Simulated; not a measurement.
**Zr₃Ru: single-point calculation**

The run: single-point calculation of Zr₃Ru (P6₃/mmc, 8 atoms in the cell). Method and program: DFT PBE, scalar-relativistic, plane waves, PAW, no spin polarisation.

The structure was made by swapping elements on the sites of another compound; it need not be a known phase. It belongs to a series of runs on one base structure; here: Ni3Sn (D0_19) type (P6_3/mmc, No. 194). Figures and captions count atoms from 1; the log counts them from 0 in places.

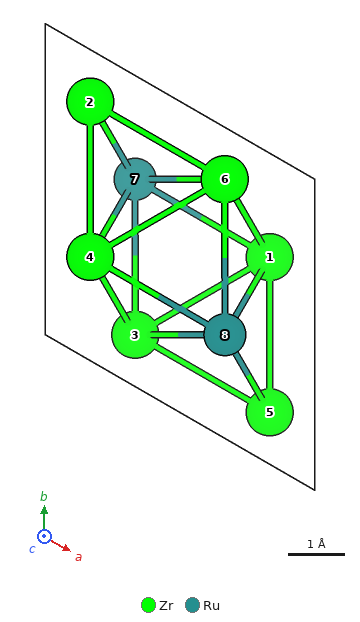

Figure 1. The input geometry (ball-and-stick view of the cell of the calculation, along the c axis; atoms are numbered from 1 in the order of the input).

### Input file
```yaml
crystal:
  lattice:
    - [5.6470424652, 0.0, 0.0]
    - [-2.8235212326, 4.8904822311, 0.0]
    - [0.0, 0.0, 4.5326228736]
  atoms:
    - { symbol: Zr, position: [0.833, 0.666, 0.25] }
    - { symbol: Zr, position: [0.167, 0.833, 0.75] }
    - { symbol: Zr, position: [0.334, 0.167, 0.25] }
    - { symbol: Zr, position: [0.167, 0.334, 0.75] }
    - { symbol: Zr, position: [0.833, 0.167, 0.25] }
    - { symbol: Zr, position: [0.666, 0.833, 0.75] }
    - { symbol: Ru, position: [0.3333333333, 0.6666666667, 0.25] }
    - { symbol: Ru, position: [0.6666666667, 0.3333333333, 0.75] }
basis:
  ecutwfc: 420
kpoints:
  mp_grid: { grid: [6, 6, 4] }
hamiltonian:
  xc: pbe
scf:
  occupations: { method: gaussian, width: 0.1 }
  lower_state_search: "off"
output:
  forces: true
  stress: true
  eigenvalues: true
```

Machine: 1 thread of Intel Xeon (Sapphire Rapids), 192 GiB of memory available, shared host.

Command:
```bash
dft run input.yaml --threads 1 --pin off --max-ram 2560MiB --backend cpu --events-out ev --progress --plain --runs-dir out
```

### The program's output
```
Engine: dft, x86_64-unknown-linux-gnu
Pseudopotentials: kind: paw
Pseudopotential: Zr, paw, valence charge 12, recommended cutoff 420 eV (normal), Zr.paw
Pseudopotential: Ru, paw, valence charge 16, recommended cutoff 420 eV (normal), Ru.paw
Functional definition: PBE
  parameter kappa = 0.804
  parameter beta = 0.06672455060314922
  exchange = pbe_x(kappa = kappa, mu = beta*pi^2/3)
  correlation = pbe_c(beta = beta)
Crystal: 8 atoms, lattice volume = 125.176 Å³
Basis set: ecut = 420 eV, 2427 PW (Γ), exchange–correlation on 80×80×64 points (8 copies of the dense FFT grid, shifted against one another)
Bands: 63, of which v1, the nominal top of the filled ones, is band 52 counted from 1 (51 counted from 0)
Symmetry: 24 space group operations
Space group: P63/mmc (ITA 194), of the structure as read, at distance tolerance 5.0e-5 Å
k-points: 21 of 144
Non-local potential: Zr, projectors of the file, l = 0: 3, l = 1: 2, l = 2: 2, l = 3: 2
Non-local potential: Ru, projectors of the file, l = 0: 3, l = 1: 2, l = 2: 2, l = 3: 1
PAW form: soft (Blöchl's): semilocal exchange-correlation on the pseudo side does not see the compensation charge
PAW one-centre angular grid: Zr, 590 points (default); XC on 64 Gauss nodes
PAW one-centre angular grid: Ru, 590 points (default); XC on 64 Gauss nodes
Initial density: superposition of atomic densities (neutral atoms: chi_scale 0, normalization atom), corrected by the library's trained network
Initial wavefunctions: pseudopotential atomic-orbital guess
Functional: x = pbe(κ = 0.804, μ = 0.2195149727645171), c = pbe(β = 0.06672455060314922)
SCF iter   1: F=—  HF=-36855.574722 eV  |F-HF|=—  |Δ(HF+E_count)|=         —  Δρ=1.41e-2  dr2=4.61e-1  ethr=1.77e-3  ⟨swp⟩=5.0  Hψ=4299  notcnv=0
preconditioner: auto → Kerker (q_TF=auto, 2.645 Å⁻¹)  [metal: Δε(μ)=0.007 eV  Ē_g=15.056 eV  σ=0.100 eV  W_gap=0.04  n_scr=44 (ndim 8)  ℏωp=28.9 eV  f_vac=0.000  D(μ)=13.02/eV (n_scr^D=150)]
SCF iter   2: F=—  HF=-36855.543702 eV  |F-HF|=—  |Δ(HF+E_count)|=   3.10e-2  Δρ=5.60e-3  dr2=7.63e-2  ethr=4.43e-4  ⟨swp⟩=1.0  Hψ=1534  notcnv=0
SCF iter   3: F=—  HF=-36855.535241 eV  |F-HF|=—  |Δ(HF+E_count)|=   8.46e-3  Δρ=1.15e-3  dr2=1.66e-3  ethr=7.34e-5  ⟨swp⟩=2.0  Hψ=1490  notcnv=0
SCF iter   4: F=—  HF=-36855.535037 eV  |F-HF|=—  |Δ(HF+E_count)|=   2.05e-4  Δρ=1.47e-4  dr2=2.22e-5  ethr=1.60e-6  ⟨swp⟩=2.4  Hψ=1924  notcnv=0
SCF iter   5: F=—  HF=-36855.535062 eV  |F-HF|=—  |Δ(HF+E_count)|=   2.49e-5  Δρ=2.94e-5  dr2=6.56e-7  ethr=2.13e-8  ⟨swp⟩=2.3  Hψ=2167  notcnv=0
SCF iter   6: F=-36855.535062 eV  HF=-36855.535062 eV  |F-HF|=2.04e-8  |Δ(HF+E_count)|=   8.43e-8  Δρ=4.74e-6  dr2=3.80e-8  ethr=9.62e-11  ⟨swp⟩=8.5  Hψ=5358  notcnv=0
SCF 1 converged in 6 iterations: F = -36855.535062 eV  dr2 = 3.80e-8
  greatest PAW one-centre occupation: 0.999 electrons in one spin orbital (limit 2), on the Ru atom at site 7 (counted from 0), in its partial waves of l = 0
```

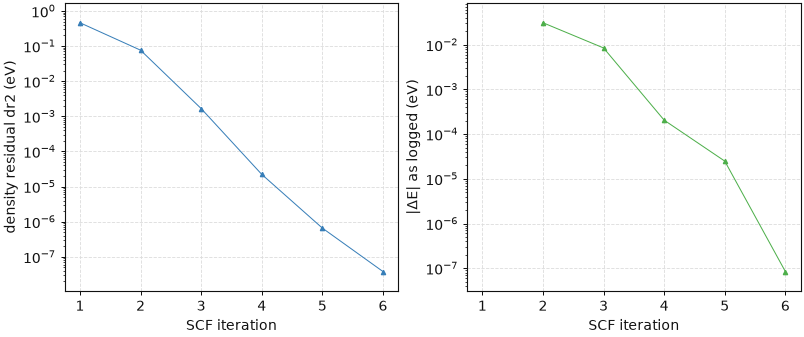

Figure 2. Convergence of the self-consistent field: density residual dr2 and size of the energy change against the SCF iteration. The residual falls at every step.

```
SCF converged after 6 iterations
Free energy (F): -36855.535062 eV
Harris-Foulkes:  -36855.535062 eV  (|F-HF|=2.04e-8)
Internal energy: -36855.469663 eV  (E = F + TS)
E sigma→0 (E₀):  -36855.502363 eV
Entropy (-TS):   -0.065398 eV (-8.175 meV/atom)
Fermi energy:    21.188818 eV
--- Per-component energies (eV) ---
  E_band       = -210.408092
  E_kinetic    = 3107.416139
  E_local      = -5654.574479  (includes V_loc(G=0)·N_el)
  E_nonlocal   = 1181.399007
  E_hartree    = 1875.774947
  E_xc         = -1377.080162
  E_vxc        = -1659.425779  (∫ρ·V_xc dr)
  E_paw        = -24653.788770  (= ΣΔE_a)
  E_vpaw       = -936.777176  (= ΣTr[D̂ρ^β])
  E_aug_tail   = -0.000200  (compensation charges beyond the density's cutoff)
  E_ewald      = -11334.616146
  E_smearing   = -0.065398  (= −TS)
  E_closure    = 0.000000  (closes the sum)
  Σ components = -36855.535062   (vs F -36855.535062, Δ=0.00e0)
--- Forces (eV/Å), atoms counted from 1 ---
  atom   1  Zr     0.00000000    -1.77020148     0.00000000
  atom   2  Zr     1.53303945    -0.88510074     0.00000000
  atom   3  Zr     1.53303945     0.88510074     0.00000000
  atom   4  Zr     0.00000000     1.77020148     0.00000000
  atom   5  Zr    -1.53303945     0.88510074     0.00000000
  atom   6  Zr    -1.53303945    -0.88510074     0.00000000
  atom   7  Ru    -0.00000000     0.00000000     0.00000000
  atom   8  Ru    -0.00000000    -0.00000000     0.00000000
  max |Σ_I F_I| component: 4.63e-16 eV/Å
--- Stress (GPa, compression-positive) ---
       47.134363       0.000000       0.000000
        0.000000      47.134363       0.000000
        0.000000       0.000000      54.357228
  P = ⅓ Tr σ = 49.5420 GPa (495.420 kbar)
--- Band table (eV; the first three rows and the last of 21) ---
  k-point 0: bands = ["-51.0282", "-51.0273", "-27.1966", "-26.7765", "-26.7765", "-26.7371", "-26.5536", "-26.5536", "-21.1217", "-21.1116", "-21.1027", "-21.1027", "-21.0925", "-21.0925", "-6.5094", "-6.2680", "-5.9533", "-5.6122", "-5.6122", "-5.4906", "-5.4906", "-5.4495", "-5.4495", "-4.8333", "-4.5044", "-4.5044", "-4.1773", "-4.1692", "-4.1692", "-4.1389", "-4.1389", "-4.1063", "14.9766", "16.5665", "16.5665", "16.5683", "16.5884", "17.2383", "17.2383", "17.3579", "17.5457", "17.6235", "17.6235", "19.4280", "19.4280", "20.3656", "20.8799", "20.8799", "21.2491", "21.6957", "21.6957", "21.7480", "21.8491", "21.8796", "21.8796", "22.3152", "22.3152", "22.4682", "22.6497", "22.6497", "23.2177", "23.2177", "24.0859"]
  k-point 1: bands = ["-51.0280", "-51.0274", "-27.1345", "-26.8102", "-26.7433", "-26.7433", "-26.5856", "-26.5856", "-21.1143", "-21.1081", "-21.1034", "-21.1034", "-21.0961", "-21.0961", "-6.4608", "-6.3250", "-5.9377", "-5.9377", "-5.6887", "-5.6832", "-5.6832", "-4.9590", "-4.9590", "-4.7329", "-4.4776", "-4.4339", "-4.4339", "-4.2193", "-4.1791", "-4.1791", "-4.1187", "-4.1187", "15.6829", "16.2280", "16.5016", "16.5016", "16.8403", "16.8403", "16.8991", "16.9070", "18.4963", "18.4963", "18.7384", "18.7896", "18.7896", "19.1664", "20.8806", "20.8806", "20.9392", "21.0585", "21.0731", "21.0731", "21.4931", "21.4931", "22.4645", "22.6295", "22.6295", "22.7750", "23.3399", "23.3399", "24.4884", "24.4884", "24.8422"]
  k-point 2: bands = ["-51.0277", "-51.0277", "-26.9778", "-26.9778", "-26.6638", "-26.6638", "-26.6638", "-26.6638", "-21.1057", "-21.1057", "-21.1019", "-21.1019", "-21.1019", "-21.1019", "-6.3782", "-6.3782", "-5.9621", "-5.9621", "-5.9621", "-5.9621", "-5.1191", "-5.1191", "-4.5002", "-4.5002", "-4.5002", "-4.5002", "-4.4824", "-4.4824", "-4.1671", "-4.1671", "-4.1671", "-4.1671", "16.4284", "16.4284", "16.7150", "16.7150", "16.7150", "16.7150", "17.0566", "17.0566", "18.2950", "18.2950", "18.2950", "18.2950", "18.3594", "18.3594", "20.8630", "20.8630", "21.0567", "21.0567", "21.0567", "21.0567", "22.1405", "22.1405", "22.1405", "22.1405", "23.6444", "23.6444", "24.4542", "24.4542", "24.4542", "24.4542", "24.4773"]
  k-point 20: bands = ["-51.0276", "-51.0276", "-26.8282", "-26.8282", "-26.8249", "-26.8249", "-26.6641", "-26.6641", "-21.1057", "-21.1057", "-21.0936", "-21.0936", "-21.0931", "-21.0931", "-5.9260", "-5.9260", "-5.8193", "-5.8193", "-5.7661", "-5.7661", "-5.1326", "-5.1326", "-4.9864", "-4.9864", "-4.6442", "-4.6442", "-4.6372", "-4.6372", "-4.3057", "-4.3057", "-4.2603", "-4.2603", "17.6183", "17.6183", "17.8177", "17.8177", "17.8874", "17.8874", "18.1419", "18.1419", "18.9662", "18.9662", "19.0397", "19.0397", "19.0629", "19.0629", "19.6825", "19.6825", "20.4856", "20.4856", "20.5678", "20.5678", "20.7921", "20.7921", "20.9550", "20.9550", "22.1666", "22.1666", "22.4365", "22.4365", "23.1840", "23.1840", "23.7185"]
```

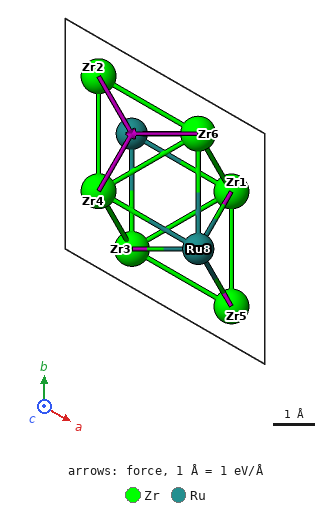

Figure 3. Forces on the atoms as pink arrows (ball-and-stick view of the cell of the calculation, along the c axis; atoms are numbered from 1 in the order of the input). The largest act on all 6 Zr atoms (1.77 eV/Å). The geometry is not a stationary point of this energy.

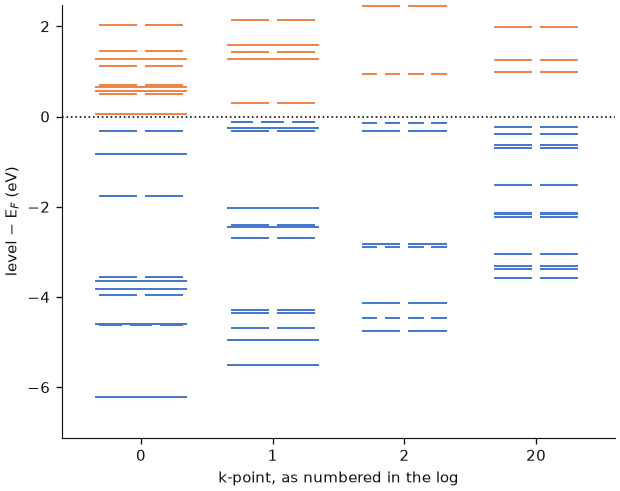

Figure 4. Kohn–Sham levels near the Fermi level (dotted) at the few k-points that the log prints; levels within 0.02 eV of each other stand side by side. The system is metallic on the full mesh.

### Results in brief

- outcome: converged
- space group (tolerance 0.01 Å): P6₃/mmc (194)
- electrons treated: 104
- free energy: −36855.5351 eV
- Fermi energy: 21.189 eV
- gap on the k-point mesh: none (metallic)
- pressure: 49.54 GPa
- largest force (length of the vector): 1.770 eV/Å
- wall time: 7.9 s
- peak memory: 0.5 GiB

### Notes

The cell is under a pressure of 50 GPa at this level, so it is not at its equilibrium volume.
